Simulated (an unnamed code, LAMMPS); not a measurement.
# A vacancy of O at several sites of glassy 63GeO2-37SiO2 (mol %) (105 atoms), part 2 of 3

At which site of glassy 63GeO2-37SiO2 (mol %) (105 atoms) does a vacancy of O cost least, and what about the site decides it?

unnamed code; Kohn-Sham DFT, PBE, PAW (set soft_2), plane waves.

The cell: 22 Ge, 13 Si and 70 O. The quench rate of 25 K/ps is orders of magnitude faster than experiment. The starting topology of bonds comes from the classical model. Only the Γ point is sampled, in a cell whose shortest periodic width is 12 Å.

So far. Step 2 (Single point at the start): The r.m.s. force at the start is 0.77 eV/Å. Step 3 (Relaxation): The relaxation converged after 14 steps, 7.40 eV below its start, with a largest force component of 0.013 eV/Å.

### 4. Single point at the relaxed geometry

The electronic structure is read at the final geometry, in a run of its own.

The input, input.yaml:

```yaml
crystal:
  lattice:
    - [11.88987, 0.0, 0.0]
    - [0.0, 11.88987, 0.0]
    - [0.0, 0.0, 11.88987]
  atoms:
    - { symbol: Ge, position: [0.72623, 0.35644, 0.48848] }
    - { symbol: Ge, position: [0.25688, 0.70276, 0.85819] }
    - { symbol: Ge, position: [0.21065, 0.9196, 0.6698] }
    - { symbol: Ge, position: [0.09577, 0.59588, 0.06656] }
    - { symbol: Ge, position: [0.2132, 0.17495, 0.64977] }
    - { symbol: Ge, position: [0.23396, 0.52334, 0.27698] }
    [... 93 atom lines left out ...]
    - { symbol: O, position: [0.63838, 0.39565, 0.97126] }
    - { symbol: O, position: [0.7427, 0.36725, 0.34197] }
    - { symbol: O, position: [0.55846, 0.58039, 0.65896] }
    - { symbol: O, position: [0.91404, 0.0124, 0.77693] }
    - { symbol: O, position: [0.64063, 0.03892, 0.72168] }
    - { symbol: O, position: [0.29569, 0.58094, 0.7724] }
kpoints:
  mp_grid: { grid: [1, 1, 1] }
hamiltonian:
  xc: pbe
scf:
  occupations: { method: fixed }
output:
  forces: true
  stress: true
  populations: intrinsic
  dos:
    method: { smearing: { sigma: 0.15 } }
    de: 0.1
    projected: { site_lists: { Ge: [Ge], O: [O], Si: [Si] } }
  eigenvalues: true
  write_density: true
  write_potential: true
  volumetric_format: npy
```

Run with:

```
$ dft run input.yaml --threads 4 --pin off --max-ram 8192MiB --backend cpu --events-out ev --progress --plain --runs-dir out
```

Numbers of over 12 decimals in the logs are rounded to 6 here.

The log of the run:

```text
[...]
Crystal: 105 atoms, lattice volume = 1680.859 Å³
Basis set: ecut = 420 eV, 32795 PW (Γ), exchange–correlation on 160×160×160 points (8 copies of the dense FFT grid, shifted against one another)
Bands: 495, of which v1, the nominal top of the filled ones, is band 390 counted from 1 (389 counted from 0)
Symmetry: 1 space group operations
[...]
k-points: 1
[...]
SCF iter   1: F=—  HF=-142507.160080 eV  |F-HF|=—  |Δ(HF+E_count)|=         —  Δρ=2.27e-3  dr2=1.03e-1  ethr=1.77e-3  ⟨swp⟩=4.0  Hψ=1905  notcnv=0  defer=103
[...]
SCF iter   9: F=-142507.150217 eV  HF=-142507.150217 eV  |F-HF|=6.69e-10  |Δ(HF+E_count)|=   9.85e-8  Δρ=2.08e-6  dr2=6.83e-8  ethr=1.28e-11  ⟨swp⟩=17.0  Hψ=3909  notcnv=0
SCF 1 converged in 9 iterations: F = -142507.150217 eV  dr2 = 6.83e-8
[...]
WARN: The input density's exchange-correlation potential varies sharply where the density is thin. Do not read a vacuum level from v_tot or v_xc, or from such a field of the output density. On a cell that repeats whose density bears no net charge and no dipole along the vacuum's axis use v_es (v_loc + v_h of the components); [...]
SCF converged after 9 iterations
Free energy (F): -142507.150217 eV
[...]
Internal energy: -142507.150217 eV  (E = F + TS)
E sigma→0 (E₀):  -142507.150217 eV
Fermi energy:    1.610465 eV
[...]
--- Forces (eV/Å), atoms counted from 1 ---
  atom   1  Ge    -0.00078283    -0.00188242    -0.00405831
  atom   2  Ge    -0.00615147    -0.00651475    -0.00399552
  atom   3  Ge     0.00306498     0.00308820    -0.00220380
  atom   4  Ge    -0.00737583    -0.00003960    -0.00311198
  atom   5  Ge    -0.00062742    -0.00100412     0.00036088
  atom   6  Ge    -0.00007172    -0.00034882     0.00345276
  atom   7  Ge     0.00420951    -0.00370155     0.00033928
  atom   8  Ge     0.00976552     0.00091246    -0.00183138
  atom   9  Ge    -0.00655431     0.00277048    -0.00792880
  atom  10  Ge    -0.00798574     0.00649489     0.00038776
  atom  11  Ge    -0.00239117     0.00179732    -0.00471963
  atom  12  Ge    -0.00330886    -0.00843768    -0.00459564
  atom  13  Ge     0.00304643     0.00087075     0.00171956
  atom  14  Ge     0.00178284     0.00020184    -0.00070991
[...]
atom 104  O      0.00018994    -0.00141820    -0.00404325
  atom 105  O      0.00050691     0.00180252     0.00036581
  max |Σ_I F_I| component: 7.36e-5 eV/Å
--- Stress (GPa, compression-positive) ---
       -1.529718       0.847420       0.980307
        0.847420      -3.389499       1.004423
        0.980308       1.004424      -1.412444
  P = ⅓ Tr σ = -2.1106 GPa (-21.106 kbar)
--- Band table (eV) ---
[...]
--- intrinsic populations: 105 sites ---
  site symbol       q [e]
     0     Ge     12.3885
     1     Ge     12.4054
     2     Ge     12.4159
[...]
104      O      6.7762
  spilling = 0.000000 (of n_electrons = 780.000000)
```

Wall time 32 s (4 threads of Arm Neoverse V2, shared host); peak memory 2.4 GiB.

The program notes that the exchange-correlation potential is rough where the density is thin.

Read from the output:

| Quantity | Value |
| --- | --- |
| free energy | -142507.1502 eV |
| free energy per atom | -1357.2110 eV/atom |
| SCF cycles | 9 |
| pressure | -2.111 GPa |
| r.m.s. force component | 0.00325 eV/Å |
| longest force | 0.01386 eV/Å |
| Fermi energy | 1.61 eV |
| gap (highest filled to lowest empty level) | 2.828 eV |

Intrinsic-atomic-orbital charges by element:

```
element  coordination  atoms  mean charge (e)  spread   least    most
     Ge           all     22             1.60  0.0131    1.57    1.63
      O           all     70           -0.826  0.0332  -0.891  -0.775
     Si           all     13             1.74   0.011    1.72    1.76
```

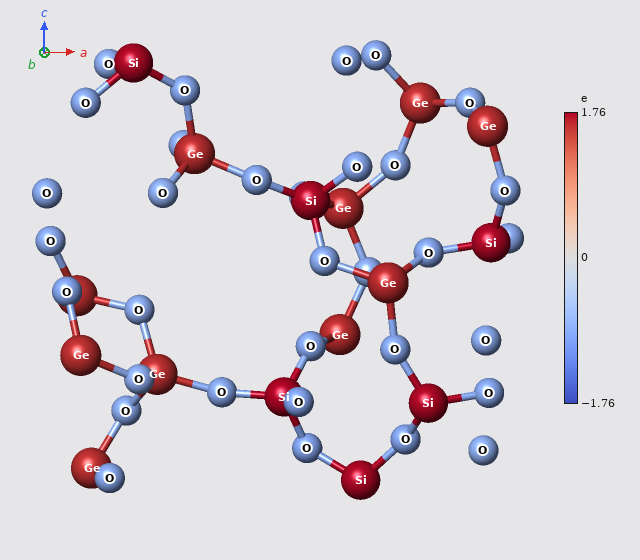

Atoms coloured by intrinsic-atomic-orbital charge. Drawn is a slice 5 Å thick, seen along the normal of the ac plane. Bonds to atoms that aren't drawn are left out.

Charge against the make-up of the first shell:

```
Si neighbours of O  atoms  mean charge (e)
                 0     28            -0.79
                 1     32            -0.84
                 2     10           -0.881
```

Density of states as counts of states in windows of 1 eV (from the Fermi level), total and the larger projections:

```
from (eV)  to (eV)  total    O p  Ge p  Ge s
      -14      -10    0.0    0.0   0.0   0.0
      -10       -9    2.4    1.4   0.0   0.7
       -9       -8   19.4   11.4   0.4   4.7
       -8       -7   16.8   10.3   0.6   3.1
       -7       -6   18.9   12.3   1.2   2.3
       -6       -5   22.2   16.0   2.1   0.7
       -5       -4   57.8   43.6   9.4   0.2
       -4       -3   13.7   10.4   1.2   0.1
       -3       -2   62.0   52.4   3.2   0.3
       -2       -1   96.7   89.4   2.3   0.3
       -1        0  107.5  104.0   1.0   0.1
        0        1    2.7    2.7   0.0   0.0
        1        2    0.0    0.0   0.0   0.0
        2        3    1.9    0.4   0.1   0.9
        3        4    2.4    0.6   0.2   1.1
        4        5   10.8    2.7   1.1   4.6
```

With fixed occupations the program's Fermi level is the highest filled level; weight inside the gap is the broadening of levels at its edges.

Between -25 and -14 eV lie 360 more states.

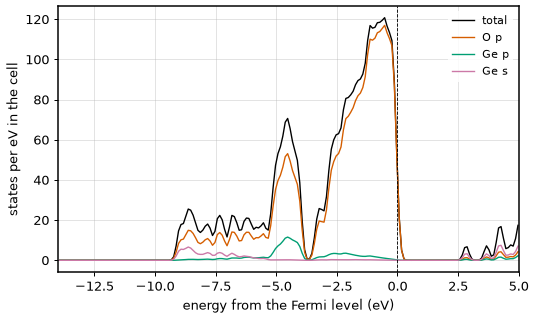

Total and projected density of states, with the broadening of the input.

The levels nearest the highest filled one (over half full), pooled over k-points and spins:

```
level less the highest filled one (eV)  occupation
                                -0.151           2
                                -0.113           2
                               -0.0851           2
                               -0.0723           2
                               -0.0395           2
                                     0           2
                                  2.83           0
                                  3.68           0
                                  4.15           0
                                  4.22           0
                                  4.33           0
                                  4.65           0
```

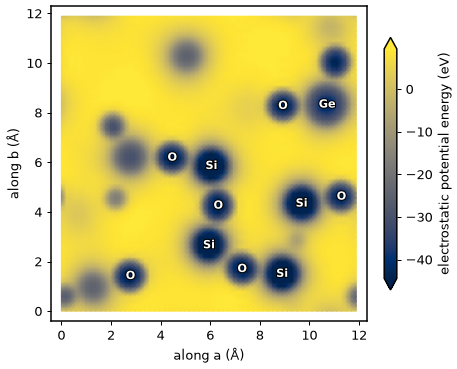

Electrostatic potential energy in the ab plane at fractional z = 0.229, with atoms of Ge and Si and O within 0.2 Å of it. With pseudopotentials it is smooth inside the atoms' cores, unlike the true potential.

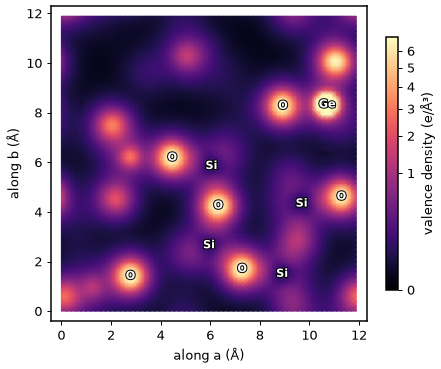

Valence density in the ab plane at fractional z = 0.229, with atoms of Ge and Si and O within 0.2 Å of it. It is the smooth field of the valence electrons, not physical close to the nuclei. The colour scale is stretched toward low values.

The highest filled and lowest empty levels differ by 2.83 eV (at Γ alone); a semilocal functional tends to put such gaps too low. In a disordered cell it changes from sample to sample, and tail or defect levels can set it. Mean intrinsic-atomic-orbital charges: Ge +1.60, O -0.83, Si +1.74 e. The charge on O changes by -0.046 e for each Si neighbour that takes the place of another kind, on average. The largest share in the top eV of filled states is O p (98 % of the projected weight), and in the lowest eV of empty states Ge s (48 % of the projected weight).

### 5. Vacancy of O, site O72

The site has 2 bonded neighbours (Si2) at 1.63 Å on average, by cutoffs that count no bonds between two metal atoms or like ions. The change is made in the relaxed cell and the atoms are relaxed again, with spin allowed.

The input, input.yaml:

```yaml
crystal:
  lattice:
    - [11.88987, 0.0, 0.0]
    - [0.0, 11.88987, 0.0]
    - [0.0, 0.0, 11.88987]
  atoms:
    [... atom lines 1 to 68 left out ...]
    - { symbol: O, position: [0.93002, 0.84499, 0.21187] }
    - { symbol: O, position: [0.41551, 0.19137, 0.13962] }
    - { symbol: O, position: [0.44255, 0.39991, 0.71129] }
    - { symbol: O, position: [0.76433, 0.67127, 0.71765] }
    - { symbol: O, position: [0.91772, 0.53364, 0.86541] }
    - { symbol: O, position: [0.71792, 0.60976, 0.96354] }
    - { symbol: O, position: [0.69219, 0.99463, 0.49765] }
    [... atom lines 76 to 104 left out ...]
magnetization:
  spin_polarized: true
kpoints:
  mp_grid: { grid: [1, 1, 1] }
hamiltonian:
  xc: pbe
scf:
  occupations: { method: fermi_dirac, width: 0.025 }
  lower_state_search: "off"
output:
  forces: true
  eigenvalues: true
relax:
  f_tol: 0.05
  max_steps: 90
```

The log of the run:

```text
[...]
Crystal: 104 atoms, lattice volume = 1680.859 Å³
Basis set: ecut = 420 eV, 32795 PW (Γ), exchange–correlation on 160×160×160 points (8 copies of the dense FFT grid, shifted against one another)
Bands: 492, of which v1, the nominal top of the filled ones, is band 387 counted from 1 (386 counted from 0)
Symmetry: 1 space group operations
[...]
k-points: 1
[...]
Starting moments: Σ|m| = 1.2 μB on 2 of 104 sites
[...]
SCF iter   1: F=—  HF=-141972.321086 eV  |F-HF|=—  |Δ(HF+E_count)|=         —  Δρ=4.79e-2 (↑4.79e-2 ↓4.79e-2)  dr2=1.22e2  dr2_m=5.48e-2  M=0.001 μB ∫|m|=0.414 μB  β_m=0.30  ethr=3.10e-3  ⟨swp⟩=6.0  Hψ=3688  notcnv=0  defer=112
[...]
spin=Collinear: Resta preconditioning applied to the charge; magnetization (m = ρ↑ − ρ↓) channel mixes plain (no charge-response kernel on spin).
SCF iter   2: F=—  HF=-141945.044469 eV  |F-HF|=—  |Δ(HF+E_count)|=    2.73e1  Δρ=2.69e-2 (↑2.68e-2 ↓2.69e-2)  dr2=3.43e1  dr2_m=3.45e-2  M=0.000 μB ∫|m|=0.211 μB  β_m=0.30  ethr=3.10e-3  ⟨swp⟩=3.0  Hψ=1639  notcnv=0  defer=200
[...]
SCF iter   7: F=—  HF=-141936.150031 eV  |F-HF|=—  |Δ(HF+E_count)|=   5.28e-3  Δρ=3.81e-4 (↑3.60e-4 ↓3.81e-4)  dr2=2.69e-3  dr2_m=1.46e-3  M=0.000 μB ∫|m|=0.054 μB  β_m=0.30  ethr=1.61e-6  ⟨swp⟩=2.0  Hψ=1560  notcnv=0  defer=200
[...]
spin-set hold released at iteration 7 (site moments contracting): the magnetisation degrees of freedom join the quasi-Newton model from the next iteration; the mixer history was flushed
SCF iter   8: F=—  HF=-141936.152511 eV  |F-HF|=—  |Δ(HF+E_count)|=   2.48e-3  Δρ=2.83e-4 (↑2.72e-4 ↓2.83e-4)  dr2=1.59e-3  dr2_m=8.25e-4  M=0.000 μB ∫|m|=0.042 μB  β_m=0.65  ethr=3.47e-7  ⟨swp⟩=2.0  Hψ=1125  notcnv=0  defer=200
[...]
SCF iter  11: F=-141936.156160 eV  HF=-141936.156171 eV  |F-HF|=1.03e-5  |Δ(HF+E_count)|=   5.59e-6  Δρ=1.47e-5 (↑1.47e-5 ↓1.45e-5)  dr2=1.20e-5  dr2_m=1.71e-7  M=-0.000 μB ∫|m|=0.000 μB  ethr=3.99e-9  ⟨swp⟩=4.0  Hψ=3292  notcnv=0
WARN: the starting moments were not kept: the SCF closed with an absolute magnetisation of 3.9e-4 μB, where they sum to 1.2 μB in size (2 sites). That is at most 0.1 of that sum. Measured as dr2_m measures the in/out step, that magnetisation stands 4.6e-9 eV from none, [...]
SCF 1 converged in 11 iterations: F = -141936.156160 eV  dr2 = 1.20e-5
[...]
relax step   1: F+E_penalty+E_count = -141936.15616034 eV  Δ(F+E_penalty+E_count) = +0.000e0 eV  max|allowed force component| = 2.194e0 eV/Å  Δτ_max = 0.0000 Å  (11 SCF iters, dr2 threshold 6.25e-5 eV, accepted)
[... from here on, the SCF cycles and remarks between the steps are left out ...]
relax step   2: F+E_penalty+E_count = -141936.73537667 eV  Δ(F+E_penalty+E_count) = -5.792e-1 eV  max|allowed force component| = 1.125e0 eV/Å  Δτ_max = 0.1949 Å  (6 SCF iters, dr2 threshold 1.00e-4 eV, accepted)
relax step   3: F+E_penalty+E_count = -141936.85423227 eV  Δ(F+E_penalty+E_count) = -1.189e-1 eV  max|allowed force component| = 1.334e0 eV/Å  Δτ_max = 0.1949 Å  (7 SCF iters, dr2 threshold 7.91e-5 eV, accepted)
relax step   4: F+E_penalty+E_count = -141936.92863691 eV  Δ(F+E_penalty+E_count) = -7.440e-2 eV  max|allowed force component| = 2.822e-1 eV/Å  Δτ_max = 0.0585 Å  (5 SCF iters, dr2 threshold 1.00e-4 eV, accepted)
relax step   5: F+E_penalty+E_count = -141936.98947443 eV  Δ(F+E_penalty+E_count) = -6.084e-2 eV  max|allowed force component| = 4.631e-1 eV/Å  Δτ_max = 0.2000 Å  (9 SCF iters, dr2 threshold 4.98e-6 eV, accepted)
relax step   6: F+E_penalty+E_count = -141936.96463906 eV  Δ(F+E_penalty+E_count) = +2.484e-2 eV  max|allowed force component| = 4.366e-1 eV/Å  Δτ_max = 0.2000 Å  (8 SCF iters, dr2 threshold 1.34e-5 eV, rejected (line search))
relax step   7: F+E_penalty+E_count = -141937.03385581 eV  Δ(F+E_penalty+E_count) = -4.438e-2 eV  max|allowed force component| = 6.072e-2 eV/Å  Δτ_max = 0.1000 Å  (10 SCF iters, accepted)
relax step   8: F+E_penalty+E_count = -141937.04147206 eV  Δ(F+E_penalty+E_count) = -7.616e-3 eV  max|allowed force component| = 4.912e-2 eV/Å  Δτ_max = 0.0843 Å  (9 SCF iters, accepted)
SCF converged after 9 iterations
Magnetization: 0.0000 μB (387.0000 up, 387.0000 down)
Absolute magnetization: 0.0000 μB (∫|ρ↑−ρ↓|, with the PAW one-centre terms)
[...]
Per-site moments (μB) at R_I (Å): [(5.001653972546718e-9, 0.724682), (2.3518532576458284e-10, 0.726378), (4.688488708396606e-10, 0.723331), (-4.336382376601187e-10, 0.728718), (-1.1601256524753134e-9, 0.737867), [...]
Free energy (F): -141937.041472 eV
[...]
Internal energy: -141937.041472 eV  (E = F + TS)
E sigma→0 (E₀):  -141937.041472 eV
Fermi energy:    3.217730 eV
[...]
--- Forces (eV/Å), atoms counted from 1 ---
  atom   1  Ge     0.00490298    -0.01369395    -0.02050252
  atom   2  Ge     0.00421532    -0.02654014     0.00311923
  atom   3  Ge    -0.01098908    -0.01514443    -0.00850158
  atom   4  Ge     0.02366116    -0.00322962     0.01114250
  atom   5  Ge    -0.01099355     0.00244386     0.00591295
  atom   6  Ge    -0.01893629     0.00714465    -0.02042183
  atom   7  Ge     0.00745122     0.00577028    -0.03720115
  atom   8  Ge    -0.01485609     0.01596116     0.00783056
  atom   9  Ge    -0.01427816     0.02116949    -0.02675205
  atom  10  Ge     0.00824600    -0.00488775     0.00090838
  atom  11  Ge     0.00350118     0.00694617    -0.01079950
  atom  12  Ge     0.01588993     0.04912174    -0.03749861
  atom  13  Ge    -0.00364975     0.01699236     0.01343427
  atom  14  Ge     0.01699038     0.00590340    -0.00114547
[...]
atom 103  O     -0.00235523     0.00536514    -0.00222037
  atom 104  O      0.00042474    -0.00641894     0.00347155
  max |Σ_I F_I| component: 7.15e-5 eV/Å
--- Band table (eV) ---
[...]
--- Relaxed structure (8 steps of the walk, 7 accepted, 0 SCFs on fresh bases) ---
  F+E_penalty+E_count = -141937.04147206 eV   max|allowed force component| = 4.912e-2 eV/Å
  atoms:
    - { symbol: Ge, position: [0.728892, 0.366289, 0.487873] }
    - { symbol: Ge, position: [0.252394, 0.703895, 0.857100] }
    - { symbol: Ge, position: [0.201940, 0.917866, 0.668324] }
    - { symbol: Ge, position: [0.097347, 0.592932, 0.068985] }
[...]
- { symbol: O, position: [0.289503, 0.582776, 0.768785] }
```

Run time: 6.5 min. Hardware: 4 threads; peak memory 4.1 GiB.

The program notes that starting moments were not kept.

The relaxation converged after 8 steps, 0.885 eV below its start, with a largest force component of 0.049 eV/Å.

The surroundings of the place of the removed atom, after relaxation: 14 atoms, nearest first, with positions taken from that point. Atoms keep their numbers of the cell before the removal, where the removed atom was number 72.

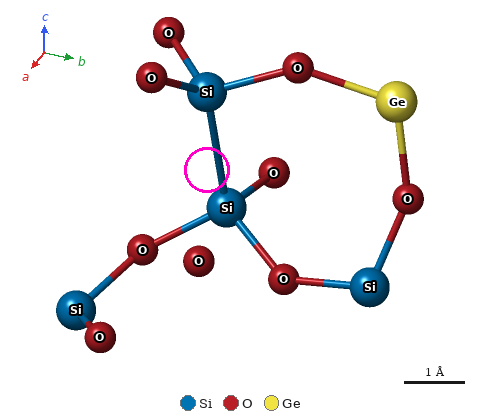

The atoms of the table, within 3.6 Å (arrows a, b, c point along x, y, z); some may hide others. A ring marks the centre wherever it is empty.

```
atom      x      y      z  distance (Å)  bonds
Si23  -0.63   0.14  -1.07          1.25      4
Si27  -0.28  -0.15   1.36          1.39      4
 O84  -0.10  -1.16  -1.94          2.26      2
 O55   0.05   1.46  -1.78          2.30      2
 O68  -0.69   1.33   1.98          2.48      2
 O76  -1.45  -1.31   1.58          2.51      2
 O77   1.00  -0.67   2.26          2.56      2
 O36  -2.25   0.37  -1.26          2.61      2
 O60   2.81   0.95   0.04          2.96      2
Si28   1.32  -1.80  -2.49          3.34      4
Si30   0.17   3.06  -1.47          3.39      4
 O66   2.58  -0.87  -2.07          3.42      2
O101  -0.66   3.39  -0.10          3.46      2
 Ge1  -0.91   3.04   1.60          3.55      4
```

The column of bonds counts only the pairs O-Ge within 2.23 Å, O-Si within 2.08 Å, Si-Si within 2.51 Å; other neighbours, such as metal atoms beside each other in a compound, aren't counted, and periodic images can show an atom twice.

The largest move is 0.43 Å, by O55.

(Continued in part 3 of 3.)

[Logs are printed without paths, hosts, clocks, repeated set-up lines and the standing remarks that a program may print on its own settings, such as how far it seeks lower states.]

[Hosts, paths, dates, database ids (printed as entryN), source tags and the programs' standing remarks are cut or masked in the printed files.]
